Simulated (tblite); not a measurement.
# C2H2S2 (SMILES C#CSS): GFN1-xTB

What is the vertical electron affinity of C2H2S2 at GFN1-xTB? 

The calculation is run with tblite 0.8.0.

17 further runs of the same task are left out: 17 set aside as unsound or not needed.

## Step 1: The system as given

C2H2S2 has 6 atoms, charge 0, and is taken as a singlet. As SMILES, `C#CSS`. The shape is that of a GFN2-xTB optimisation. This is one conformer, not always the lowest.

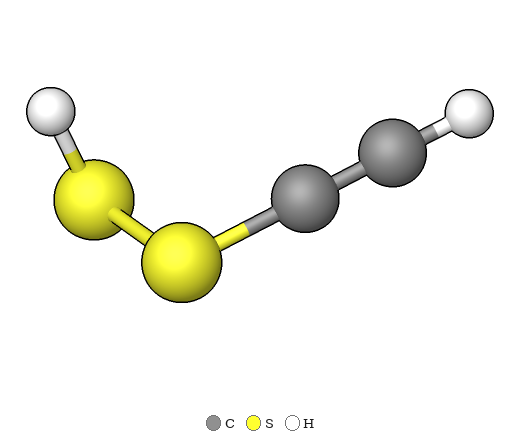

Viewed from a chosen angle; carbon grey, sulfur yellow, hydrogen white.

## Step 2: Energy and gradient at GFN1-xTB

The input, calc.py:

```python
# GFN1-xTB energy and gradient with ASE
import json
import numpy as np
from ase import Atoms
from ase.units import Bohr
from tblite.ase import TBLite
from ase.units import kcal, mol as mol_
from ase.units import Debye

molecule = Atoms(["C", "C", "S", "S", "H", "H"], positions=Bohr * np.array([
    [3.196604, 1.023665, -0.024245],
    [1.457716, -0.297689, 0.592165],
    [-1.003709, -2.149828, 1.459587],
    [-3.610889, -1.339778, -1.309712],
    [4.724561, 2.165985, -0.564386],
    [-4.764302, 0.597626, -0.153408],
]))
start = molecule.get_positions()

molecule.calc = TBLite(
    method="GFN1-xTB",
    charge=0,
    multiplicity=1,
    accuracy=0.1,
    spin_polarization=1.0,
    verbosity=0,
)
print(f"E: {molecule.get_potential_energy() / (kcal / mol_):.6f} kcal/mol")
print(f"Dipole: {np.linalg.norm(molecule.get_dipole_moment()) / Debye:.4f} D")
for a, q in zip(molecule, molecule.get_charges()):
    print(f"{a.symbol}{a.index + 1} {q:+.4f}")
print("Forces (eV/angstrom):")
for a, F in zip(molecule, molecule.get_forces()):
    print(f"{a.symbol:<2} {F[0]:11.6f} {F[1]:11.6f} {F[2]:11.6f}")
json.dump(dict(energy=molecule.get_potential_energy(), forces=molecule.get_forces().tolist(), dipole=molecule.get_dipole_moment().tolist(), charges=molecule.get_charges().tolist(),
               symbols=molecule.get_chemical_symbols(), start=start.tolist(), final=molecule.positions.tolist()), open("results.json", "w"))
```

Started as:

```console
$ python calc.py
```

The log of the run:

```text
E: -7917.680812 kcal/mol
Dipole: 1.2460 D
C1 -0.1168
C2 +0.0397
S3 -0.0215
S4 -0.1005
H5 +0.0667
H6 +0.1325
Forces (eV/angstrom):
C     0.075589    0.055196   -0.028920
C    -0.368464   -0.256021    0.113064
S     0.097017    0.031751    0.031628
S    -0.173908    0.151414    0.037857
H     0.257370    0.178698   -0.068397
H     0.112395   -0.161037   -0.085232
```

It took 0.46 s on 1 thread of Intel Xeon at 2.70GHz, shared host.

## Step 3: The doublet anion

The input, calc.py:

```python
import json
import numpy as np
from tblite.interface import Calculator
from tblite.interface import symbols_to_numbers

geometry = """
C      1.691570     0.541700    -0.012830
C      0.771390    -0.157530     0.313360
S     -0.531140    -1.137640     0.772380
S     -1.910800    -0.708980    -0.693070
H      2.500130     1.146190    -0.298660
H     -2.521160     0.316250    -0.081180
"""
lines = [l.split() for l in geometry.strip().splitlines()]
symbols = [l[0] for l in lines]
numbers = np.array(symbols_to_numbers(symbols))
positions = np.array([l[1:4] for l in lines], float) / 0.5291772

tb = Calculator("GFN1-xTB", numbers, positions, charge=-1, uhf=1)
tb.set("accuracy", 0.1)
tb.add("spin-polarization", 1.0)
wfn = tb.singlepoint()

print(f"Total energy: {wfn.get('energy') * 27.211386:.8f} eV")
eps = np.atleast_2d(wfn.get("orbital-energies")) * 27.211386
occ = np.atleast_2d(wfn.get("orbital-occupations"))
filled = occ.sum(axis=0) if eps.shape[0] == 1 else occ[0]
homo = np.nonzero(filled > 0.5)[0].max()
print(f"HOMO {eps[0, homo]:.4f} eV")
if homo + 1 < eps.shape[1]:
    print(f"LUMO {eps[0, homo + 1]:.4f} eV, gap {eps[0, homo + 1] - eps[0, homo]:.4f} eV")
mu = wfn.get("dipole") * 2.541746
print(f"dipole: {np.linalg.norm(mu):.4f} D, components " + " ".join(f"{c:.4f}" for c in mu))
q = wfn.get("charges")
g = wfn.get("gradient")
print("atom     charge      dE/dx        dE/dy        dE/dz   (Eh/bohr)")
for i, s in enumerate(symbols):
    print(f"{s:<2}{i + 1:<3} {q[i]:9.4f} {g[i, 0]:12.7f} {g[i, 1]:12.7f} {g[i, 2]:12.7f}")
print(f"gradient norm {np.linalg.norm(g):.6f} Eh/bohr")
out = {k: np.asarray(wfn.get(k)).tolist() for k in ("energy", "gradient", "charges", "dipole", "orbital-energies", "orbital-occupations")}
out.update(symbols=symbols, positions=(positions * 0.529177210903).tolist())
json.dump(out, open("results.json", "w"))
```

Started as:

```console
$ python calc.py
```

The log of the run:

```text
------------------------------------------------------------
  cycle        total energy    energy error   density error
------------------------------------------------------------
      1     -12.72892509593  -1.2889789E+01   4.0876947E-01
      2     -12.75215405275  -2.3228957E-02   2.6485737E-01
      3     -12.74041158286   1.1742470E-02   7.6803443E-02
      4     -12.75785812425  -1.7446541E-02   1.2961465E-02
      5     -12.75809556644  -2.3744219E-04   5.4599940E-03
      6     -12.75810981473  -1.4248285E-05   2.4427696E-03
      7     -12.75811027657  -4.6184061E-07   1.2894343E-03
      8     -12.75811271058  -2.4340102E-06   4.7149775E-04
      9     -12.75811260379   1.0679351E-07   3.3444862E-04
     10     -12.75811287012  -2.6633209E-07   5.9681499E-05
     11     -12.75811287114  -1.0181509E-09   1.4673465E-05
     12     -12.75811287142  -2.8169822E-10   7.4578999E-06
     13     -12.75811287150  -7.7134743E-11   9.0982818E-07
------------------------------------------------------------

 total:                                   0.012 sec
Total energy: -347.16593398 eV
HOMO -0.3640 eV
LUMO 1.3220 eV, gap 1.6860 eV
dipole: 2.1649 D, components 0.4372 2.0722 0.4488
atom     charge      dE/dx        dE/dy        dE/dz   (Eh/bohr)
C 1     -0.3820   -0.0519317   -0.0396092    0.0187855
C 2     -0.0268    0.0717713    0.0640691   -0.0386651
S 3     -0.2412   -0.0807814   -0.0066364   -0.0417094
S 4     -0.3613    0.0653736   -0.0116818    0.0586817
H 5     -0.0081   -0.0058522   -0.0047589    0.0024777
H 6      0.0194    0.0014202   -0.0013828    0.0004297
gradient norm 0.177764 Eh/bohr
```

Wall time 0.29 s (1 thread of Intel Xeon at 2.70GHz, shared host).

## Step 4: Outcome

Level: GFN1-xTB.

| quantity | value |
| --- | --- |
| singlet C2H2S2: total energy | -12.61763 Eh |
| singlet C2H2S2: dipole moment | 1.25 D |
| singlet C2H2S2: largest force on an atom | 0.463 eV/Å |
| doublet anion: total energy | -12.75811 Eh |
| doublet anion: HOMO energy (as the program lists it) | -0.36 eV |
| doublet anion: LUMO energy (as the program lists it) | 1.32 eV |
| doublet anion: largest force on an atom | 5.332 eV/Å |
| vertical electron affinity (to the doublet anion) | 3.823 eV |

What this shows: At fixed nuclei the extra electron is bound by 3.82 eV (369 kJ/mol). The largest force (singlet C2H2S2) is 0.46 eV/Å: the shape isn't a stationary point for this species at this level. A minimal valence basis can't be trusted even for the sign of an electron affinity. No empirical shift is applied, and without it xTB methods put this difference several eV too high. Mulliken charges (doublet anion) run from -0.38 on C1 to +0.02 on H6.
